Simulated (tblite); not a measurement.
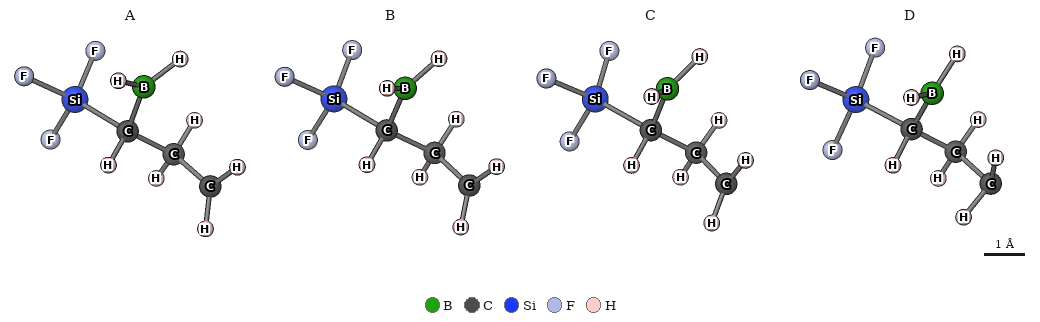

4 geometries from one relaxation of C3H7BF3Si (multiplicity 2), in shuffled order. The picture is a ball-and-stick view, seen from a free direction.

Computed with GFN2-xTB geometry optimisation, gas phase in tblite. 

Order the frames from highest to lowest energy.

D, C, B, A. They are steps 0, 8, 24, 64, at +31.0 kcal/mol, +4.76 kcal/mol, +0.82 kcal/mol relative to the last. The energy falls by 31.0 kcal/mol in 64 geometry steps. The atom that moves furthest after the best rigid fit is an H atom (0.68 Å). Largest moves by element: H 0.68 Å, F 0.35 Å, B 0.27 Å, C 0.21 Å, Si 0.07 Å. Among the contacts that change: F–Si 1.697 → 1.590 Å, F–Si 1.676 → 1.588 Å, C–H 1.139 → 1.073 Å, C–C 1.514 → 1.572 Å. Bond angles that change, for instance: C–C–H 103.7° → 120.9°, H–C–H 104.0° → 118.3°, C–C–H 105.6° → 119.8°. Cost: 0.42 s on 1 thread of Arm Neoverse V1 (shared host).
